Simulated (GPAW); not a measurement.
# Core-hole calculation of the Ag L₃ edge in InAg (Pm-3m), part 2 of 3

What does one-electron theory with a core hole give for the Ag L₃ edge of InAg (Pm-3m)?

GPAW 26.7.0; X-ray absorption from dipole matrix elements to empty bands, plane-wave PAW LDA.

So far. Step 2 (Ground state of the crystal): The mesh shows no gap, so the system is treated as a metal and the core electron is put at the Fermi level (neutral cell). Step 3 (Spectrum without a core hole, Ag atom 2): Main maxima below 30 eV (height): 3.4 eV (1.08) and 16.0 eV (1.44). At an L edge the dipole rule selects empty d and s states; the absorber's d shell is nominally full, so the onset shows only d character mixed into the empty bands.

## Step 5: Spectrum with XCH, Ag atom 2

The holes are 6.9 Å apart. In GPAW the data set carries the hole's charge, so charge=0 means a charged cell and charge=-1 a neutral one. The excited electron is kept in the cell, where it fills the lowest empty states and screens the hole. After the field has converged, empty bands are computed with the density fixed and the dipole matrix elements are summed.

The input, xas.py:

```python
import numpy as np
from ase import Atoms
from ase.parallel import parprint, paropen
from gpaw import GPAW, PW, FermiDirac, Mixer, MixerDif, setup_paths
from gpaw.test import gen
setup_paths.insert(0, '.')
gen('Ag', name='fch2p', xcname='LDA', corehole=(2, 1, 1), write_xml=True)
from gpaw.mpi import world
world.barrier()

atoms = Atoms('In8Ag8',
    cell=[[6.92957732, 0, 0],
     [0, 6.92957732, 0],
     [0, 0, 6.92957732]],
    scaled_positions=[[0.25, 0.25, 0.25],
     [0.25, 0.25, 0.75],
     [0.25, 0.75, 0.25],
     [0.75, 0.25, 0.25],
     [0.25, 0.75, 0.75],
     [0.75, 0.25, 0.75],
     [0.75, 0.75, 0.25],
     [0.75, 0.75, 0.75],
     [0, 0, 0],
     [0, 0, 0.5],
     [0, 0.5, 0],
     [0.5, 0, 0],
     [0, 0.5, 0.5],
     [0.5, 0, 0.5],
     [0.5, 0.5, 0],
     [0.5, 0.5, 0.5]],
    pbc=True)
atoms.calc = calc = GPAW(legacy_gpaw=True, mode=PW(430), xc='LDA', setups={8: 'fch2p'},
    kpts={'size': (4, 4, 4), 'gamma': True}, occupations=FermiDirac(0.1),
    charge=-1, mixer=Mixer(0.1, 5, 50), maxiter=150,
    convergence={'density': 0.0001}, txt='scf.txt')
energy = atoms.get_potential_energy() + calc.get_reference_energy()
ef = calc.get_fermi_level()
out = dict(energy=energy, fermi=ef, forces=atoms.get_forces().tolist())
parprint(f'all-electron energy {energy:.4f} eV, Fermi level {ef:.4f} eV')
ev = np.array([[calc.get_eigenvalues(k, s) for k in range(len(calc.get_ibz_k_points()))] for s in range(calc.get_number_of_spins())])
out['homo'], out['lumo'], out['counts'] = ev[ev < ef].max(), ev[ev > ef].min(), sorted(set((ev < ef).sum((0, 2)).tolist()))
out['filled'] = (ev[:, 0] < ef).sum(1).tolist()

from ase.units import Ha
from gpaw.xas import dipole_matrix_elements
nb = int(calc.get_number_of_electrons() / 2) + 200
top, nb = nb, nb + 8 + nb // 12
nscf = calc.fixed_density(kpts={'size': (4, 4, 4), 'gamma': True}, nbands=nb,
    convergence={'bands': top, 'eigenstates': 1e-5}, maxiter=60, txt='nscf.txt')
cell = atoms.cell.array
ops = [cell.T @ U.T @ np.linalg.inv(cell.T) for U in nscf.wfs.kd.symmetry.op_scc]
E = np.arange(-6, 34, 0.1)
fwhm = np.interp(E, [4, 25], [2.4, 3.5])
Y, X, zero, highest = 0, 0, 1e9, 1e9
for spin in range(nscf.get_number_of_spins()):
    wfs = nscf.wfs
    A = dipole_matrix_elements(wfs.setups[8])
    eps = np.zeros((wfs.kd.nibzkpts, nb))
    d = np.zeros((3, A.shape[1], wfs.kd.nibzkpts, nb), complex)
    for kpt in wfs.kpt_u:
        if kpt.s == spin and 8 in kpt.P_ani:
            eps[kpt.k] = kpt.eps_n * Ha
            d[:, :, kpt.k] = (kpt.weight * wfs.nspins / 2) ** 0.5 * np.inner(A, kpt.P_ani[8])
    world.sum(eps)
    world.sum(d)
    T = np.einsum('amkn,bmkn->abkn', d, d.conj()).real
    T = sum(np.einsum('ai,ijkn,bj->abkn', R, T, R) for R in ops) / len(ops)
    empty = eps > ef
    zero, highest = min(zero, eps[empty].min()), min(highest, eps[:, top - 1].min())
    lines = [(eps, T, empty)] if spin == 0 else lines + [(eps, T, empty)]
for eps, T, empty in lines:
    f = np.einsum('aakn->akn', T).reshape(3, -1)
    x = eps.ravel() - zero
    w = np.interp(x, E, fwhm) / 2.35482
    g = np.exp(-0.5 * ((E[:, None] - x) / w) ** 2) / (w * (2 * np.pi) ** 0.5)
    Y = Y + (f * empty.ravel()) @ g.T
    X = X + (f * ~empty.ravel()) @ g.T
out.update(E=E.round(2).tolist(), xas=Y.tolist(), xes=X.tolist(), zero=zero, valid=highest - zero, nk=len(eps), nb=nb)
for i in range(0, len(E), 10):
    parprint(f'{E[i]:7.2f}', *(f'{v:10.3e}' for v in Y[:, i]))
import json
with paropen('out.json', 'w') as f:
    json.dump(out, f)
```

The run is started by

```console
OMP_NUM_THREADS=1 mpirun -n 4 gpaw python xas.py
```

Numbers of over 12 decimals in the logs are rounded to 6 here.

Log:

```text
Input parameters:
  charge: -1
  convergence: {density: 0.0001}
  kpts: {gamma: True,
         size: (4, 4, 4)}
  maxiter: 150
  mixer: {backend: pulay,
          beta: 0.1,
          method: separate,
          nmaxold: 5,
          weight: 50}
  mode: {ecut: 430.0,
         name: pw}
  occupations: {fixmagmom: False,
                name: fermi-dirac,
                width: 0.1}
  setups: {8: fch2p}

Initialize ...

[... PAW data sets ...]

Reference energy: -2430986.673410  # eV

Spin-paired calculation

[... convergence settings ...]
Symmetries present (total): 48
  [... symmetry matrices ...]

64 k-points: 4 x 4 x 4 Monkhorst-Pack grid + [1/8,1/8,1/8]
10 k-points in the irreducible part of the Brillouin zone
       k-points in crystal coordinates                weights
   0:     0.00000000    0.00000000    0.00000000          1/64
   1:     0.25000000    0.00000000    0.00000000          6/64
   2:     0.25000000    0.25000000    0.00000000         12/64
   3:     0.25000000    0.25000000    0.25000000          8/64
   4:     0.50000000    0.00000000    0.00000000          3/64
   5:     0.50000000    0.25000000    0.00000000         12/64
   6:     0.50000000    0.25000000    0.25000000         12/64
   7:     0.50000000    0.50000000    0.00000000          3/64
   8:     0.50000000    0.50000000    0.25000000          6/64
   9:     0.50000000    0.50000000    0.50000000          1/64

Wave functions: Plane wave expansion
  Cutoff energy: 430.000 eV
  Number of coefficients (min, max): 6718, 6816
  Pulay-stress correction: 0.000000 eV/Ang^3 (de/decut=0.000000)
  Using FFTW library
  Wavefunction extrapolation:
    Improved wavefunction reuse through dual PAW basis

Occupation numbers: Fermi-Dirac:
  width: 0.1000  # eV

Eigensolver
   Davidson(niter=2)

Densities:
  Coarse grid: 35*35*35 grid
  Fine grid: 70*70*70 grid
  Total Charge: 0.000000

Density mixing:
  Method: separate
  Backend: pulay
  Linear mixing parameter: 0.1
  old densities: 5
  Width of damping distribution: 1.1
  Damping of long wavelength oscillations: 50

[... Hamiltonian set-up ...]
Number of atoms: 16
Number of atomic orbitals: 168
Number of bands in calculation: 149
Number of valence electrons: 241
Bands to converge: occupied

... initialized

Initializing position-dependent things.

Density initialized from atomic densities
Creating initial wave functions:
  149 bands from LCAO basis set

Positions:
   0 In     1.732394    1.732394    1.732394    ( 0.0000,  0.0000,  0.0000)
   1 In     1.732394    1.732394    5.197183    ( 0.0000,  0.0000,  0.0000)
   2 In     1.732394    5.197183    1.732394    ( 0.0000,  0.0000,  0.0000)
   3 In     5.197183    1.732394    1.732394    ( 0.0000,  0.0000,  0.0000)
   4 In     1.732394    5.197183    5.197183    ( 0.0000,  0.0000,  0.0000)
   5 In     5.197183    1.732394    5.197183    ( 0.0000,  0.0000,  0.0000)
   6 In     5.197183    5.197183    1.732394    ( 0.0000,  0.0000,  0.0000)
[...]
13 Ag     3.464789    0.000000    3.464789    ( 0.0000,  0.0000,  0.0000)
  14 Ag     3.464789    3.464789    0.000000    ( 0.0000,  0.0000,  0.0000)
  15 Ag     3.464789    3.464789    3.464789    ( 0.0000,  0.0000,  0.0000)

Unit cell:
           periodic     x           y           z      points  spacing
  1. axis:    yes    6.929577    0.000000    0.000000    35     0.1980
  2. axis:    yes    0.000000    6.929577    0.000000    35     0.1980
  3. axis:    yes    0.000000    0.000000    6.929577    35     0.1980

  Lengths:   6.929577   6.929577   6.929577
  Angles:   90.000000  90.000000  90.000000

Effective grid spacing dv^(1/3) = 0.1980

iter:   1   -73.114997
iter:   2   -67.371424   -1.67  -1.38
iter:   3   -64.717207   -1.67  -1.51
iter:   4   -64.413361   -2.79  -1.76
iter:   5   -64.332558   -2.94  -1.91
iter:   6   -64.259999   -3.08  -2.13
iter:   7   -64.232952c  -4.10  -3.02
iter:   8   -64.227523c  -4.14  -3.24
iter:   9   -64.226981c  -5.68  -3.60
iter:  10   -64.227021c  -6.08  -3.70
iter:  11   -64.227070c  -6.22  -3.81
iter:  12   -64.226929c  -5.98  -4.15c
iter:  13   -64.226939c  -6.93  -4.14c
iter:  14   -64.226928c  -6.69  -4.18c
iter:  15   -64.226925c  -7.71c -4.55c

Converged after 15 iterations.

Dipole moment: (-0.000000, -0.000000, -0.000000) |e|*Ang

Energy contributions relative to reference atoms: (reference = -2430986.673410)

Kinetic:        +63.339619
Potential:      -64.573674
External:        +0.000000
XC:             -66.183342
Entropy (-ST):   -0.229330
Local:           +3.305137
SIC:             +0.000000
--------------------------
Free energy:    -64.341590
Extrapolated:   -64.226925

Showing only first 2 kpts
 Kpt  Band  Eigenvalues  Occupancy
  0   118      6.48402    2.00000
  0   119      6.48402    2.00000
  0   120      6.49105    2.00000
  0   121      7.64758    1.76840

  1   118      6.55888    2.00000
  1   119      7.81520    1.17648
  1   120      7.81520    1.17648
[...]
Fermi level: 7.85087

No gap
No difference between direct/indirect transitions

Forces in eV/Ang:
  0 In    0.16025    0.16025    0.16025
  1 In    0.16025    0.16025   -0.16025
  2 In    0.16025   -0.16025    0.16025
  3 In   -0.16025    0.16025    0.16025
  4 In    0.16025   -0.16025   -0.16025
  5 In   -0.16025    0.16025   -0.16025
  6 In   -0.16025   -0.16025    0.16025
[...]
13 Ag    0.00000    0.00000    0.00000
 14 Ag    0.00000    0.00000    0.00000
 15 Ag   -0.00000    0.00000   -0.00000
Scalar-relativistic atomic LDA calculation for Ag (Silver, Z=47)
Core hole in 2p state (2p occupation: 5.0)
750 radial gridpoints.
|------------------------------------------------|
|------------------------------------------------|
[... the atom generator's iteration count ...]

Energy contributions:
-------------------------
Kinetic:    +5382.049573
XC:          -139.239123
Potential: -10426.692819
-------------------------
Total:      -5183.882370

state      eigenvalue         ekin         rmax
-----------------------------------------------
1s^2.0 :  -935.706073  1180.107589        0.020
2s^2.0 :  -140.979903   246.562069        0.114
2p^5.0 :  -127.535719   235.527054        0.091
3s^2.0 :   -26.643061    69.777410        0.329
3p^6.0 :   -22.103455    65.181279        0.321
3d^10.0:   -14.891474    59.869649        0.266
4s^2.0 :    -4.104533    18.097505        0.804
4p^6.0 :    -2.742751    15.187674        0.851
4d^10.0:    -0.772646     9.230113        0.978
5s^1.0 :    -0.484124     2.113827        2.260
5p^0.0 :    -0.277542     1.241982        2.830
-----------------------------------------------
(units: Bohr and Hartree)

Generating PAW setup
Kinetic energy of the core from tauc = 5328.867514319916
Cutoffs:
rc(s)=2.430
rc(p)=2.510
rc(d)=2.230
rc(vbar)=2.460
rc(comp)=2.370
rc(nct)=2.510

Kinetic energy of the core states: 5196.508577
Charge: 1.0
Core electrons: 29.0
Valence electrons: 17.0
Pseudo-core charge: 0.052912
Shape function alpha=1.780
Pseudo-electron charge 5.158530
state    eigenvalue         norm
--------------------------------
5s(1) :    -0.484124     1.105036
*s    :     0.515876
4p(6) :    -2.742751     0.077046
5p(0) :    -0.277542     1.013030
4d(10):    -0.772646     0.353831
*d    :     0.227354
--------------------------------

Diagonalizing with gridspacing h=0.050

state   all-electron     PAW
-------------------------------
5s:      -0.484124    -0.484379
4p:      -2.742751    -2.743231
4d:      -0.772646    -0.773501
*f:                   -0.020772
-------------------------------
all-electron energy -2431050.9003 eV, Fermi level 7.8509 eV
[...]
31.00  4.101e-06  4.101e-06  4.101e-06
  32.00  3.849e-06  3.849e-06  3.849e-06
  33.00  3.322e-06  3.322e-06  3.322e-06
```

Run time: 11 min. Hardware: 4 MPI ranks of Arm Neoverse N1, shared host; peak memory 0.53 GiB; 43 min of CPU time.

The Ag L₃ spectrum, Ag atom 2, excited-electron core hole (neutral cell) (energy from the lowest empty level; intensity scaled to a mean of 1 over the first 20 eV):

| E (eV) | intensity |
| --- | --- |
| -2.0 | 0.02 |
| -0.5 | 0.24 |
| 1.0 | 0.60 |
| 2.5 | 0.79 |
| 4.0 | 0.82 |
| 5.5 | 0.74 |
| 7.0 | 0.77 |
| 8.5 | 0.85 |
| 10.0 | 0.89 |
| 11.5 | 0.77 |
| 13.0 | 0.98 |
| 14.5 | 1.45 |
| 16.0 | 1.64 |
| 17.5 | 1.47 |
| 19.0 | 1.28 |
| 20.5 | 1.27 |
| 22.0 | 1.24 |
| 23.5 | 1.14 |
| 25.0 | 1.05 |
| 26.5 | 1.07 |
| 28.0 | 1.18 |
| 29.5 | 1.33 |
| 31.0 | 1.41 |

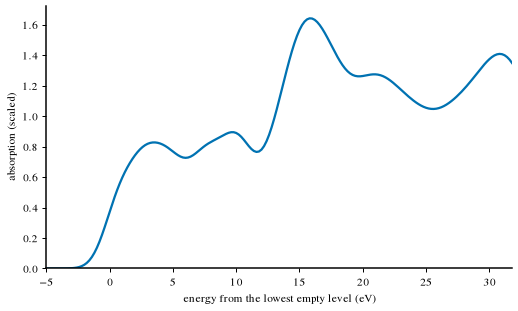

The Ag L₃ edge, Ag atom 2, excited-electron core hole (neutral cell): main maxima at 3.6, 9.8 and 15.8 eV.

Main maxima below 30 eV (height): 3.6 eV (0.83), 9.8 eV (0.89) and 15.8 eV (1.64). 

## Step 6: Supercell without a hole, the energy reference

The cell and mesh change for the next run, so it gets a reference energy of its own.

The input, scf.py:

```python
import numpy as np
from ase import Atoms
from ase.parallel import parprint, paropen
from gpaw import GPAW, PW, FermiDirac, Mixer, MixerDif, setup_paths
from gpaw.test import gen
setup_paths.insert(0, '.')
gen('Ag', name='nch2p', xcname='LDA', corehole=(2, 1, 0), write_xml=True)
from gpaw.mpi import world
world.barrier()

atoms = Atoms('In4Ag4',
    cell=[[3.46478866, 3.46478866, 3.46478866],
     [-3.46478866, 3.46478866, -3.46478866],
     [-3.46478866, -3.46478866, 3.46478866]],
    scaled_positions=[[0.5, 0, 0],
     [0.5, 0.5, 0.5],
     [0, 0, 0.5],
     [0, 0.5, 0],
     [0, 0, 0],
     [0, 0.5, 0.5],
     [0.5, 0, 0.5],
     [0.5, 0.5, 0]],
    pbc=True)
atoms.calc = calc = GPAW(legacy_gpaw=True, mode=PW(430), xc='LDA', setups={4: 'nch2p'},
    kpts={'size': (5, 5, 5), 'gamma': True}, occupations=FermiDirac(0.1),
    charge=0, mixer=Mixer(0.1, 5, 50), maxiter=150,
    convergence={'density': 0.0001}, txt='scf.txt')
energy = atoms.get_potential_energy() + calc.get_reference_energy()
ef = calc.get_fermi_level()
out = dict(energy=energy, fermi=ef, forces=atoms.get_forces().tolist())
parprint(f'all-electron energy {energy:.4f} eV, Fermi level {ef:.4f} eV')
ev = np.array([[calc.get_eigenvalues(k, s) for k in range(len(calc.get_ibz_k_points()))] for s in range(calc.get_number_of_spins())])
out['homo'], out['lumo'], out['counts'] = ev[ev < ef].max(), ev[ev > ef].min(), sorted(set((ev < ef).sum((0, 2)).tolist()))
out['filled'] = (ev[:, 0] < ef).sum(1).tolist()
import json
with paropen('out.json', 'w') as f:
    json.dump(out, f)
```

The run is started by

```console
OMP_NUM_THREADS=1 mpirun -n 4 gpaw python scf.py
```

Log:

```text
Input parameters:
  convergence: {density: 0.0001}
  kpts: {gamma: True,
         size: (5, 5, 5)}
  maxiter: 150
  mixer: {backend: pulay,
          beta: 0.1,
          method: separate,
          nmaxold: 5,
          weight: 50}
  mode: {ecut: 430.0,
         name: pw}
  occupations: {fixmagmom: False,
                name: fermi-dirac,
                width: 0.1}
  setups: {4: nch2p}

Initialize ...

[...]
*s    :     0.826971
4p(6) :    -2.156374     0.098157
5p(0) :    -0.031010     1.000632
4d(10):    -0.281652     0.447815
*d    :     0.718348
--------------------------------

Diagonalizing with gridspacing h=0.050

state   all-electron     PAW
-------------------------------
5s:      -0.173029    -0.173164
4p:      -2.156374    -2.156890
4d:      -0.281652    -0.282465
*f:                    0.070818
-------------------------------
all-electron energy -1217223.9827 eV, Fermi level 7.8332 eV
[key lines of the parts left out:]
Converged after 17 iterations.
Dipole moment: (0.000000, 0.000000, 0.000000) |e|*Ang
Free energy:    -28.740082
Fermi level: 7.83321
```

Wall time 47 s (4 MPI ranks); peak memory 0.22 GiB; 3.1 min of CPU time.

Reference energy: -1217223.983 eV with the cores included.

## Step 7: Spectrum with XCH, Ag atom 2

A smaller cell brings the holes closer; here they are 6.0 Å apart.

Changed against the first core-hole run: supercell atoms from 16 to 8; the field's mesh follows (4×4×4 to 5×5×5).

Edit xas.py of step 5 so:

```diff
@@ -10,25 +10,17 @@
 
-atoms = Atoms('In8Ag8',
-    cell=[[6.92957732, 0, 0],
-     [0, 6.92957732, 0],
-     [0, 0, 6.92957732]],
-    scaled_positions=[[0.25, 0.25, 0.25],
-     [0.25, 0.25, 0.75],
-     [0.25, 0.75, 0.25],
-     [0.75, 0.25, 0.25],
-     [0.25, 0.75, 0.75],
-     [0.75, 0.25, 0.75],
-     [0.75, 0.75, 0.25],
-     [0.75, 0.75, 0.75],
-     [0, 0, 0],
+atoms = Atoms('In4Ag4',
+    cell=[[3.46478866, 3.46478866, 3.46478866],
+     [-3.46478866, 3.46478866, -3.46478866],
+     [-3.46478866, -3.46478866, 3.46478866]],
+    scaled_positions=[[0.5, 0, 0],
+     [0.5, 0.5, 0.5],
      [0, 0, 0.5],
      [0, 0.5, 0],
-     [0.5, 0, 0],
+     [0, 0, 0],
      [0, 0.5, 0.5],
      [0.5, 0, 0.5],
-     [0.5, 0.5, 0],
-     [0.5, 0.5, 0.5]],
+     [0.5, 0.5, 0]],
     pbc=True)
-atoms.calc = calc = GPAW(legacy_gpaw=True, mode=PW(430), xc='LDA', setups={8: 'fch2p'},
-    kpts={'size': (4, 4, 4), 'gamma': True}, occupations=FermiDirac(0.1),
+atoms.calc = calc = GPAW(legacy_gpaw=True, mode=PW(430), xc='LDA', setups={4: 'fch2p'},
+    kpts={'size': (5, 5, 5), 'gamma': True}, occupations=FermiDirac(0.1),
     charge=-1, mixer=Mixer(0.1, 5, 50), maxiter=150,
@@ -45,5 +37,5 @@
 from gpaw.xas import dipole_matrix_elements
-nb = int(calc.get_number_of_electrons() / 2) + 200
+nb = int(calc.get_number_of_electrons() / 2) + 102
 top, nb = nb, nb + 8 + nb // 12
-nscf = calc.fixed_density(kpts={'size': (4, 4, 4), 'gamma': True}, nbands=nb,
+nscf = calc.fixed_density(kpts={'size': (5, 5, 5), 'gamma': True}, nbands=nb,
     convergence={'bands': top, 'eigenstates': 1e-5}, maxiter=60, txt='nscf.txt')
@@ -56,3 +48,3 @@
     wfs = nscf.wfs
-    A = dipole_matrix_elements(wfs.setups[8])
+    A = dipole_matrix_elements(wfs.setups[4])
     eps = np.zeros((wfs.kd.nibzkpts, nb))
@@ -60,5 +52,5 @@
     for kpt in wfs.kpt_u:
-        if kpt.s == spin and 8 in kpt.P_ani:
+        if kpt.s == spin and 4 in kpt.P_ani:
             eps[kpt.k] = kpt.eps_n * Ha
-            d[:, :, kpt.k] = (kpt.weight * wfs.nspins / 2) ** 0.5 * np.inner(A, kpt.P_ani[8])
+            d[:, :, kpt.k] = (kpt.weight * wfs.nspins / 2) ** 0.5 * np.inner(A, kpt.P_ani[4])
     world.sum(eps)
```

The run is started by

```console
OMP_NUM_THREADS=1 mpirun -n 4 gpaw python xas.py
```

Log:

```text
Input parameters:
  charge: -1
  convergence: {density: 0.0001}
  kpts: {gamma: True,
         size: (5, 5, 5)}
  maxiter: 150
  mixer: {backend: pulay,
          beta: 0.1,
          method: separate,
          nmaxold: 5,
          weight: 50}
  mode: {ecut: 430.0,
         name: pw}
  occupations: {fixmagmom: False,
                name: fermi-dirac,
                width: 0.1}
  setups: {4: fch2p}

Initialize ...

[...]
*d    :     0.227354
--------------------------------

Diagonalizing with gridspacing h=0.050

state   all-electron     PAW
-------------------------------
5s:      -0.484124    -0.484379
4p:      -2.742751    -2.743231
4d:      -0.772646    -0.773501
*f:                   -0.020772
-------------------------------
all-electron energy -1213827.0675 eV, Fermi level 8.0619 eV
[...]
32.00  3.744e-06  3.744e-06  3.744e-06
  33.00  3.196e-06  3.196e-06  3.196e-06
[key lines of the parts left out:]
Converged after 16 iterations.
Dipole moment: (0.000000, 0.000000, 0.000000) |e|*Ang
Free energy:    -35.737044
Fermi level: 8.06194
```

Wall time 2 min (4 MPI ranks); peak memory 0.28 GiB; 7.9 min of CPU time.

| E (eV) | first run | this run |
| --- | --- | --- |
| -2.0 | 0.02 | 0.02 |
| -1.0 | 0.14 | 0.11 |
| 0.0 | 0.37 | 0.35 |
| 1.0 | 0.60 | 0.62 |
| 2.0 | 0.74 | 0.77 |
| 3.0 | 0.82 | 0.84 |
| 4.0 | 0.82 | 0.81 |
| 5.0 | 0.77 | 0.73 |
| 6.0 | 0.73 | 0.72 |
| 7.0 | 0.77 | 0.78 |
| 8.0 | 0.83 | 0.83 |
| 9.0 | 0.87 | 0.87 |
| 10.0 | 0.89 | 0.84 |
| 11.0 | 0.80 | 0.78 |
| 12.0 | 0.78 | 0.83 |
| 13.0 | 0.98 | 1.03 |
| 14.0 | 1.30 | 1.37 |
| 15.0 | 1.57 | 1.58 |
| 16.0 | 1.64 | 1.58 |
| 17.0 | 1.55 | 1.49 |
| 18.0 | 1.39 | 1.38 |
| 19.0 | 1.28 | 1.28 |
| 20.0 | 1.26 | 1.24 |
| 21.0 | 1.27 | 1.26 |
| 22.0 | 1.24 | 1.24 |
| 23.0 | 1.17 | 1.17 |
| 24.0 | 1.10 | 1.09 |
| 25.0 | 1.05 | 1.05 |
| 26.0 | 1.05 | 1.05 |
| 27.0 | 1.10 | 1.09 |
| 28.0 | 1.18 | 1.17 |
| 29.0 | 1.28 | 1.29 |
| 30.0 | 1.37 | 1.40 |
| 31.0 | 1.41 | 1.41 |

The scaled spectrum changes by 3 % r.m.s. The highest intensity below 24 eV goes from 15.8 eV (1.64) to 15.4 eV (1.60).

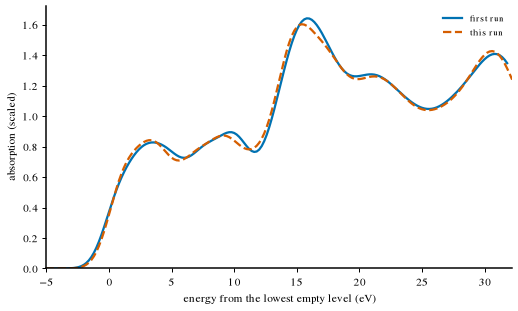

The effect of the change (supercell atoms from 16 to 8).

The photon energy of the zero moves by +0.05 eV.

[end of part 2 of 3]

[Banner, clock and machine lines of the logs are left out without a mark of their own.]

[Logs are printed without paths, hosts, clocks, repeated set-up lines and the standing remarks that a program may print on its own settings, such as how far it seeks lower states.]

[Hosts, paths, dates, database ids (printed as entryN), source tags and the programs' standing remarks are cut or masked in the printed files.]

[Lists of maxima count a maximum above −3 eV only where it reaches 4 % of the highest in the window and stands out from its surroundings by 2 % of it (1.5 % where it reaches 55 %); shoulders and weaker maxima are passed over, and of the rest the first, up to two pre-edge ones and the few strongest are named.]
